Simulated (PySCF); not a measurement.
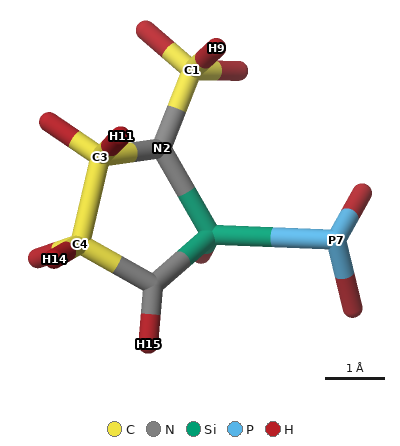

Figure 1. The structure as given in the input (stick view, seen at a tilt; atoms are numbered from 1 in the order of the input).

# Excited-state calculation, with input and output: C$_{3}$H$_{11}$N$_{2}$PSi

- system: C$_{3}$H$_{11}$N$_{2}$PSi
- method: TDA revPBE/def2-SVPD, vertical, gas phase, core orbitals frozen in the response (PySCF 2.14.0)

The geometry comes from this level: GFN2-xTB. It belongs to a series of runs on one base structure; here: revPBE/def2-SVPD; 1 states, TDA; conv 1e-11; damp 0.2.

The program's output:
```
final grid: 138552 points
cycle   1  E = -860.6756566653  dE =  6.387e-01  |g| = 5.864e-01  |ddm| = 6.310e+00
cycle   2  E = -860.4185019145  dE =  2.572e-01  |g| = 1.181e+00  |ddm| = 3.048e+00
cycle   3  E = -860.7615317661  dE = -3.430e-01  |g| = 1.392e-01  |ddm| = 2.200e+00
cycle   4  E = -860.7661706924  dE = -4.639e-03  |g| = 5.179e-02  |ddm| = 3.026e-01
cycle   5  E = -860.7667410264  dE = -5.703e-04  |g| = 1.706e-02  |ddm| = 9.285e-02
cycle   6  E = -860.7668038314  dE = -6.281e-05  |g| = 7.082e-03  |ddm| = 3.616e-02
cycle   7  E = -860.7668152836  dE = -1.145e-05  |g| = 1.559e-03  |ddm| = 1.279e-02
cycle   8  E = -860.7668159105  dE = -6.269e-07  |g| = 2.995e-04  |ddm| = 3.892e-03
cycle   9  E = -860.7668159374  dE = -2.693e-08  |g| = 1.035e-04  |ddm| = 9.146e-04
cycle  10  E = -860.7668159406  dE = -3.187e-09  |g| = 2.351e-05  |ddm| = 2.331e-04
cycle  11  E = -860.7668159408  dE = -1.687e-10  |g| = 1.065e-05  |ddm| = 7.345e-05
cycle  12  E = -860.7668159408  dE = -3.388e-11  |g| = 1.770e-06  |ddm| = 2.310e-05
cycle  13  E = -860.7668159408  dE =  9.095e-13  |g| = 4.611e-07  |ddm| = 4.174e-06
converged SCF energy = -860.7668159408

Static polarisability (au): isotropic 106.932, principal 92.357 102.371 126.067

Singlet excitations
state   eV       nm        f      main configurations
  1   4.5179    274.4   0.00930   H->L 0.98

Triplet excitations (Tamm-Dancoff, eV): 4.3431 4.5031
```

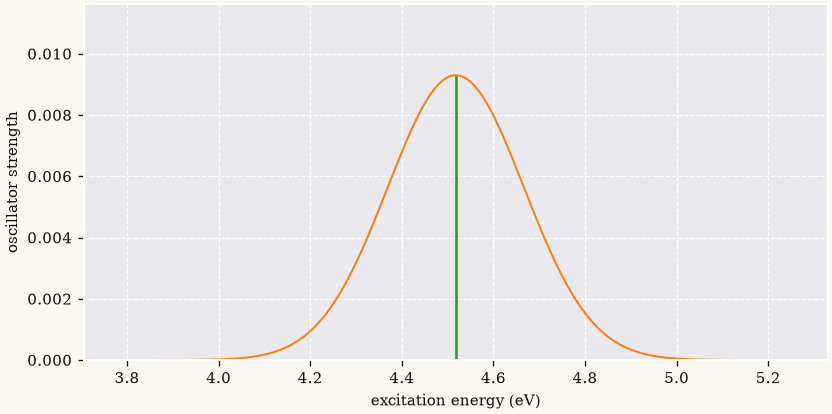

Figure 2. Computed excitations as sticks (degenerate states added up, dark ones marked on the axis), with a Gaussian envelope of 0.35 eV full width at half maximum, scaled to the tallest. Of the 1 states the lowest lies at 4.52 eV (f = 0.009); the strongest line is at 4.52 eV, or 274 nm (f = 0.009).

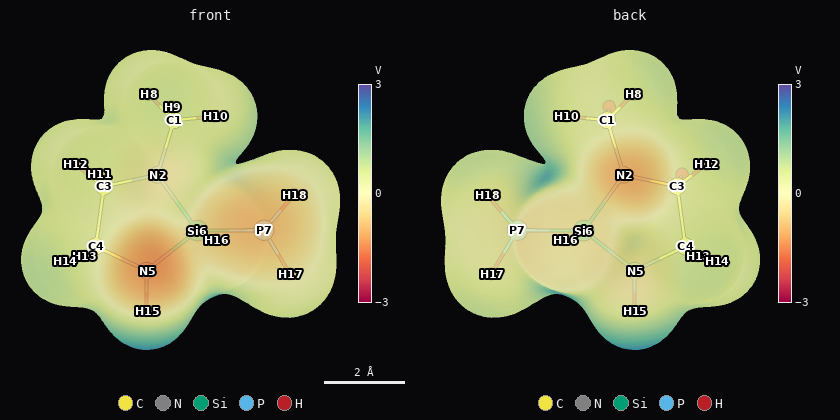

Figure 3. The molecular electrostatic potential painted on the density surface at 0.004 e/bohr³, seen face on and from behind; red is negative and blue positive. A positive charge is drawn to the negative regions and a negative charge to the positive ones. Its dipole moment is 1.21 D.

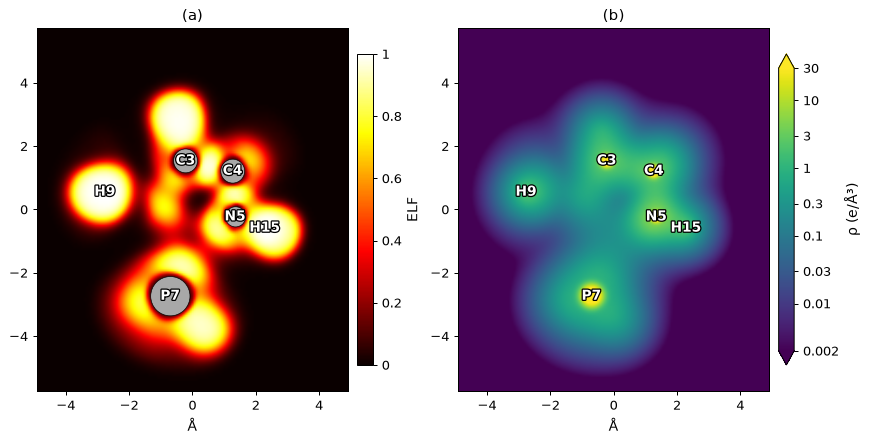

Figure 4. (a) ELF; (b) total electron density on the plane of atoms C3, C4 and N5. Grey discs, where drawn, cover atomic cores. Atoms in the plane: C, N, P and H.

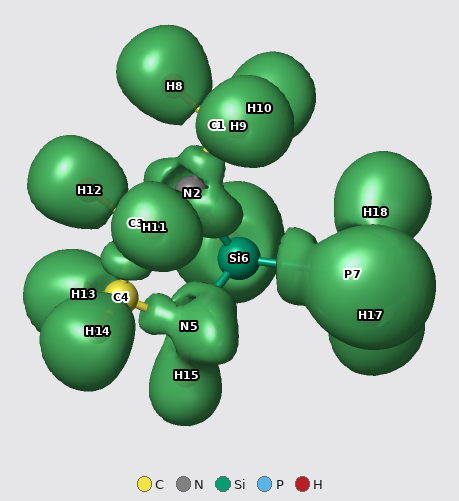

Figure 5. Isosurface of the electron localisation function at 0.75 (green), seen at a tilt. Only the valence region is drawn (cores and ρ < 0.01 e/Å³ removed). Profiles from the grid: C–N (1.44 Å): the ELF peaks at about 0.95 between the atoms (a shared electron pair).

This output came from the following input.

The input:
```
{"job": {"kind": "uv", "xc": "revPBE", "basis": "def2-SVPD", "nstates": 1, "ntriplets": 2, "tda": true, "scf": {"conv": 1e-11, "damp": 0.2}}, "charge": 0, "multiplicity": 1}
C     -0.132846     2.082172    -0.199636
N     -0.392879     0.670771    -0.205957
C     -1.299237     0.206374     0.816962
C     -1.362681    -1.311945     0.702677
N     -0.026544    -1.736302     0.350616
Si     0.684813    -0.575137    -0.697441
P      2.850954    -0.333269    -0.169079
H     -1.059033     2.635873    -0.382605
H      0.284728     2.419836     0.757726
H      0.576372     2.316806    -0.990025
H     -0.937300     0.495783     1.813814
H     -2.289051     0.653086     0.670703
H     -2.090553    -1.594081    -0.069433
H     -1.668572    -1.765351     1.649377
H      0.072715    -2.730999     0.239010
H      0.452965    -0.749850    -2.148763
H      3.277453    -1.327961    -1.029378
H      3.049935     0.650511    -1.120226
```

The first line tells a small driver script what to run in PySCF; the rest is the geometry in Å.

Launched with:
```bash
OMP_NUM_THREADS=1 python <driver script> task.json out
```

Results in brief:

- outcome: converged
- total energy: −860.766816 hartree
- HOMO: −4.86 eV
- LUMO: −0.41 eV
- dipole moment: 1.21 D
- mean polarisability: 106.93 a.u.
- lowest singlet excitation: 4.52 eV
- hardware: 1 CPU thread, shared host
- wall time: 2.8 min
- peak memory: 0.81 GiB

Settings chosen away from the usual ones: revPBE/def2-SVPD; 1 states, TDA; conv 1e-11; damp 0.2.
